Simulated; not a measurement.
# CHClFGe (doublet): what the fields show

```
atom    x (Å)    y (Å)    z (Å)
   C   0.1250  -0.8093   0.1505
  Cl  -0.2004  -1.7123  -1.2579
   F   0.2395   1.2444   1.9174
  Ge  -0.4170   1.0750   0.2865
   H   0.6474  -1.3873   0.9262
```

Geometry: PBE0-D3(BJ)/def2-SVP.

Computed with isolated molecule in a Gaussian basis; Kohn-Sham density functional theory, functional PBE0.

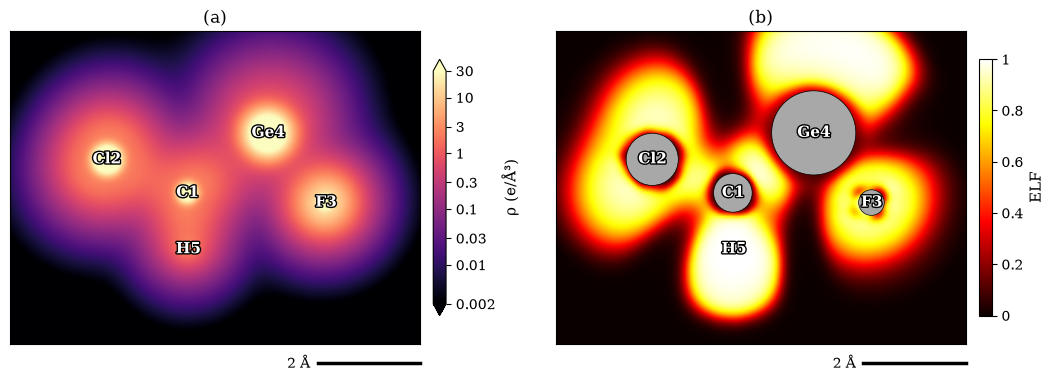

Figure 1. (a) electron density; (b) electron localisation function on the molecular plane. Grey discs cover the atomic cores in the ELF map.

### What does the map show?

- Atoms in the plane: C, Cl, F, Ge and H.
- C–Cl (1.70 Å): ρ at the midpoint is about 1.5 e/Å³; the ELF peaks at about 0.85 between the atoms (localised, covalent bonding).
- Ge–F (1.77 Å): ρ at the midpoint is about 0.92 e/Å³; the ELF peaks at about 0.80 in the valence shell of F, 0.6 Å from its nucleus, and is about 0.25 at the midpoint.
- C–Ge (1.97 Å): the density is about 0.84 e/Å³ at the midpoint; the ELF peaks at about 0.95 in the valence shell of C, 0.6 Å from its nucleus, and is about 0.65 at the midpoint.
- C–H (1.10 Å): the density is about 2 e/Å³ at the midpoint; the ELF climbs to about 1 towards the hydrogen, as it does in any bond to H (a covalent bond by its length).
- The ELF also peaks beside F3 and Cl2, away from the bonds: non-bonding electrons, paired or unpaired.

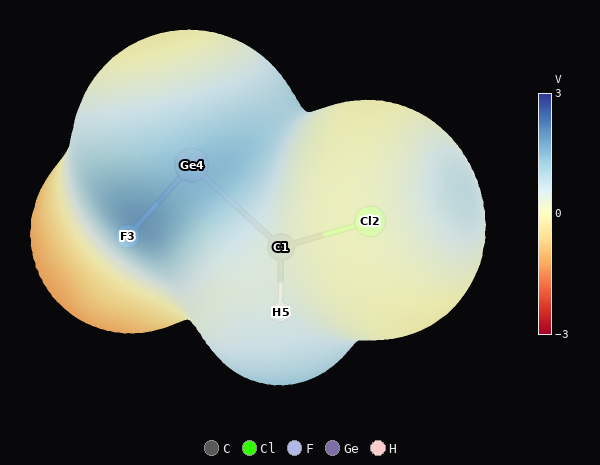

Figure 2. The molecular electrostatic potential painted on the density surface at 0.002 e/bohr³, seen at a tilt; red is negative and blue positive.

### Describe the electrostatic potential map.

The most negative region (about −1.3 V) lies over F3, the most positive (about +2.0 V) over Ge4. Cl2 shows a σ-hole: about +0.9 V at the tip opposite its bond, against about +0.1 V on its flanks.

### How polar is the molecule by this calculation?

Its dipole moment is 1.32 D.

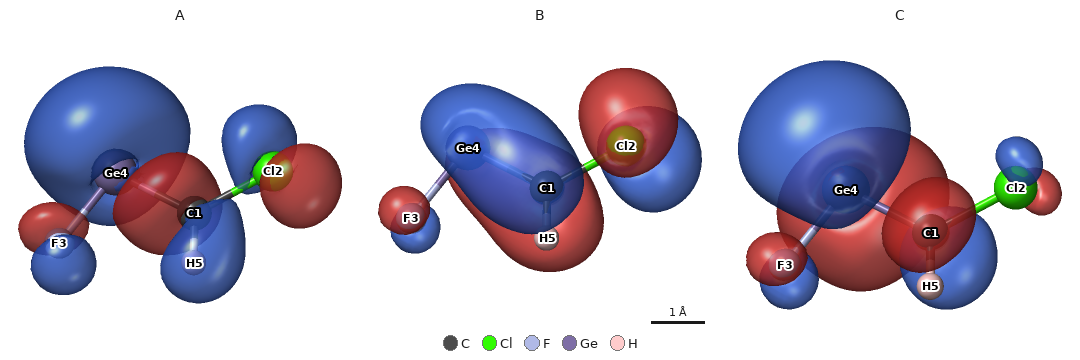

Figure 3. Three frontier orbitals at ±0.08 Å⁻³ᐟ² (red and blue are the two phases), in no order.

### Which picture is the HOMO−1, the HOMO and the LUMO? All are α orbitals.

A is the HOMO−1 (α) (−7.59 eV). Its weight (Hirshfeld) is mainly on Ge4 (about 55 %), C1 (about 20 %), Cl2 (about 10 %) and F3 (about 10 %); it is symmetric in the molecular plane (an in-plane orbital: σ, lone-pair or in-plane π type). B is the HOMO (α) (−7.08 eV). It lies mainly on C1 (about 45 %), Cl2 (about 30 %) and Ge4 (about 20 %); it changes sign across the molecular plane (π type); π-bonding across C1–Ge4; π-antibonding (a node) across C1–Cl2. C is the LUMO (α) (−2.17 eV). It lies mainly on Ge4 (about 75 %) and C1 (about 15 %); it changes sign across the molecular plane (π type).

### What is the gap between the highest occupied and lowest empty α orbitals?

4.91 eV between the orbital energies.

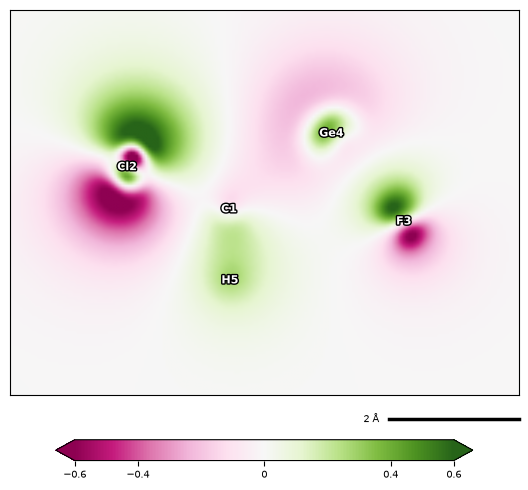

Figure 4. The HOMO−1 (β) on the molecular plane (values in Å⁻³ᐟ²; the overall sign is arbitrary).

### Where does this orbital lie, and at what energy?

It lies mainly on Cl2 (about 65 %), Ge4 (about 20 %) and F3 (about 10 %); it is symmetric in the molecular plane (an in-plane orbital: σ, lone-pair or in-plane π type). Its energy is −9.46 eV.

The run behind this (5 atoms in its input) took 19 s of wall time on one thread of Arm Neoverse V1. The command was `dft run input.yaml --threads 1 --pin off --max-ram 2610MiB --events-out events.jsonl --progress --plain --runs-dir runs`. The host was shared with other jobs. The program was a development build.
